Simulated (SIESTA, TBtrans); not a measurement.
# Green-function transport: 17 atomic layers of AlAs(001), As-terminated, between Pd(100) leads (relaxed at zero bias, lead layers held), part 3 of 3

Aim: how much does the transmission of 17 atomic layers of AlAs(001), As-terminated, between Pd(100) leads (relaxed at zero bias, lead layers held) hang on the level of theory, and what does each level cost? The current runs along the third cell vector; the first and last atoms are layers of the leads.

SIESTA 5.4.2 and TBtrans 5.4.2; PBE, numerical atomic orbitals (DZP), PseudoDojo norm-conserving files converted to PSML; other levels are named step by step (the session's first sound run).

So far, transmission at the Fermi level: step 5 (transmission at zero bias, case PBE, DZP, periodic) 1.9e-4. Also open channels of the lead: step 5 3.16.

In doubt: a PseudoDojo file used here is known to give poor structures and forces (step 7), which bears on pressures, cells, forces and phonons.

**7. Transmission at zero bias, case basis SZP**

This step: PBE, numerical atomic orbitals (SZP), PseudoDojo norm-conserving files converted to PSML; Hamiltonian of the periodic cell between leads' self-energies (TBtrans 5.4.2).

Input file TBT.fdf:

```
TS.Voltage 0 eV
TBT.HS DEV.TSHS
%block TBT.k
  14 0 0 0.0
  0 14 0 0.0
  0 0 1 0.0
%endblock TBT.k
%block TBT.Contour.line
  from -1.02 eV to 1.02 eV
  delta 0.04 eV
  method mid-rule
%endblock TBT.Contour.line
TBT.T.Bulk true
TBT.DOS.Gf true
TBT.T.Eig 0
TBT.Elecs.Eta 0.0001 eV
%include DEV.fdf
```

Started as:

```
> OMP_NUM_THREADS=1 mpirun -n 4 tbtrans TBT.fdf > szp.tbt0.out
```

What it wrote:

```text
[set-up: chosen lines alone; mixer, timer, moment and ruler lines and repeats of a warning are left out throughout]
                           *  WELCOME TO TBtrans  *
reinit: Reading from file TBT.fdf
reinit: System Label: DEV
tbt: Number of transport k-points = 100
tbt: Electronic temperature (reference)             =  300.0000 K
tbt: No applied bias
tbt:           >> Electrodes <<
tbt: >> Left
tbt:   Chemical shift                               =    0.000000 eV
tbt:   Electronic temperature                       =  300.000000 K
[...]
tbt:   Electronic temperature                       =  300.000000 K
tbt:   Electrode self-energy imaginary Eta          =  0.1000E-03 eV
ts:              >> TBtrans contour <<
 Left principal cell is perfect!
 Right principal cell is perfect!
Region (27): [A]-device
  [ 9 -- 35 ]
  [ 1 -- 8 ]
  [ 9 -- 14 ]
  [ 36 -- 43 ]
  [ 29 -- 35 ]
Region (5): [TRI] device region
tbt: [memory] sum of electrode and sparse: 11.302 MB
tbt: Estimated file size of DEV.TBT.nc: 10.496 MB
[...]
Currents (ensure entire Fermi function window):
Left -> Right, V [V] / I [A]:  0.00000     V /  0.00000     A
Left -> Right, V [V] / P [W]:  0.00000     V /  0.00000     W
```

Run time: 2.3 min. Hardware: 4 MPI ranks of Arm Neoverse V2, shared host; peak memory 0.22 GiB.

This step gave:

```yaml
transmission_at_the_fermi_level: 2.09e-4
open_channels_of_the_lead: 3.078
conductance: 2.11e-4 G₀
conductance_per_area: 1.06e11 S/m²
```

One spin. Transmission against energy, zero at the Fermi level:

| energy (eV) | transmission |
| --- | --- |
| -1.000 | 0.0187 |
| -0.880 | 9.7e-4 |
| -0.760 | 6.0e-4 |
| -0.640 | 2.8e-4 |
| -0.520 | 2.1e-4 |
| -0.400 | 1.8e-4 |
| -0.280 | 1.9e-4 |
| -0.160 | 1.9e-4 |
| -0.040 | 1.9e-4 |
| 0.000 | 2.1e-4 |
| 0.040 | 2.3e-4 |
| 0.160 | 1.5e-4 |
| 0.280 | 8.8e-5 |
| 0.400 | 9.3e-5 |
| 0.520 | 1.5e-4 |
| 0.640 | 1.5e-4 |
| 0.760 | 0.00302 |
| 0.840 | 0.0229 |
| 0.880 | 0.0101 |
| 0.960 | 0.0203 |
| 1.000 | 0.0167 |

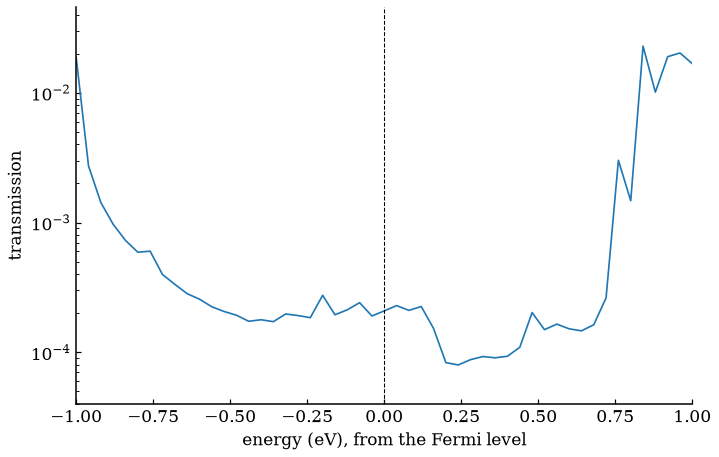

Transmission against energy.

The conductance is 2.1e-4 G0, 12 % over that of the case PBE, DZP, periodic. Per area that is a resistance of 9.48 Ω µm².

**8. The ladder of levels**

This step: transmission of one junction over levels of basis, functional and code, with cost (SIESTA post-processed).

The levels are set side by side. They share one geometry, unless a row names other leads, so they differ by the settings that each row names.

Times from shared hosts. Ladder, by row:

| level | program | T at E_F, sum over listed spins | conductance (G0) | r.m.s. of T(E) from the first row | core-minutes, all zero-bias steps |
| --- | --- | --- | --- | --- | --- |
| PBE, DZP, periodic | TBtrans | 1.89e-4 | 1.89e-4 | 0 | 116.5 |
| basis SZP | TBtrans | 2.09e-4 | 2.11e-4 | 0.003663 | 39.09 |

1e-10 stands for smaller values and for energies where a level's lead has no channel. The transmission by energy, zero at the Fermi level:

| energy (eV) | PBE, DZP, periodic | basis SZP |
| --- | --- | --- |
| -1.000 | 0.00938 | 0.0187 |
| -0.920 | 0.00129 | 0.00143 |
| -0.800 | 5.5e-4 | 5.9e-4 |
| -0.720 | 3.6e-4 | 4.0e-4 |
| -0.600 | 2.3e-4 | 2.6e-4 |
| -0.520 | 2.0e-4 | 2.1e-4 |
| -0.400 | 1.7e-4 | 1.8e-4 |
| -0.320 | 1.8e-4 | 2.0e-4 |
| -0.200 | 2.5e-4 | 2.7e-4 |
| -0.120 | 2.1e-4 | 2.1e-4 |
| 0.000 | 1.9e-4 | 2.1e-4 |
| 0.120 | 1.9e-4 | 2.3e-4 |
| 0.200 | 1.2e-4 | 8.3e-5 |
| 0.320 | 1.1e-4 | 9.3e-5 |
| 0.400 | 1.2e-4 | 9.3e-5 |
| 0.480 | 1.9e-4 | 2.0e-4 |
| 0.600 | 4.8e-4 | 1.5e-4 |
| 0.720 | 0.00667 | 2.6e-4 |
| 0.800 | 0.0172 | 0.00147 |
| 0.840 | 0.0201 | 0.0229 |
| 0.880 | 0.0202 | 0.0101 |
| 0.960 | 0.0156 | 0.0203 |
| 1.000 | 0.0291 | 0.0167 |

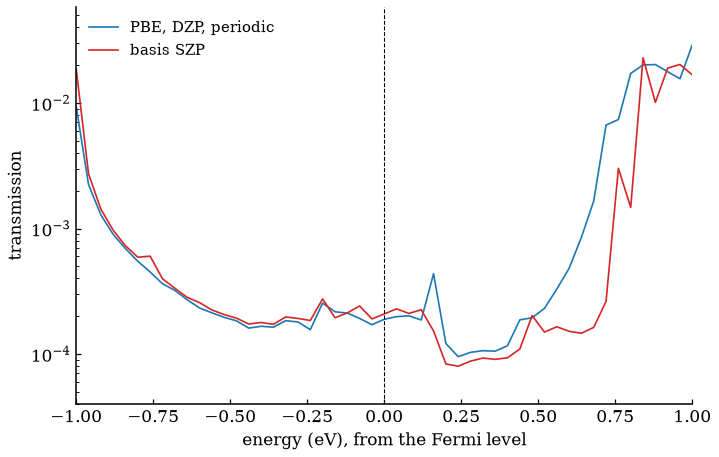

Transmission, plotted against energy.

**9. Results**

```json
{
 "conductance, PBE, DZP, periodic": "1.9e-4 G₀",
 "conductance, basis SZP": "2.1e-4 G₀",
 "largest force component left on a free atom in the relaxation shown, at its settings": "0.0763 eV/Å"
}
```

In words: The conductance is 1.9e-4 G0 by PBE, DZP, periodic and spans 1.9e-4 (PBE, DZP, periodic) to 2.1e-4 G0 (basis SZP) over the 2 levels of the ladder counted here; side tests aren't counted. So the choice hardly matters here. In the case PBE, DZP, periodic the junction passes 0.0059 % of what the lead's channels allow, which is tunnelling. Among rungs that give a conductance the cost spans 39 to 116 core-minutes on shared hosts, where costs within about 30 % count as alike and the number of cycles enters too; no other level comes within 10 % of the conductance by PBE, DZP, periodic. In the case basis SZP T(E) doesn't run one way near the Fermi level; it lies from 1.9e-4 to 2.4e-4 within 0.08 eV. The transverse mesh and the energy step were not refined, so the conductance is not shown to be converged. The barrier is strained to the lead's lattice, with one termination and registry; semilocal functionals give it too small a gap. Of the session's 8 records, 1 is not shown: repeated electrode runs and relaxations, cycles of the same form as earlier ones, some side tests of settings, or summaries that rest on unsound runs.

[Logs are printed without paths, hosts, clocks, repeated set-up lines and the standing remarks that a program may print on its own settings, such as how far it seeks lower states.]

[Hosts, paths, dates, database ids (printed as entryN), source tags and the programs' standing remarks are cut or masked in the printed files.]

[The hand estimate by Mott's formula is printed only where it lies within 25 % of the full integral.]
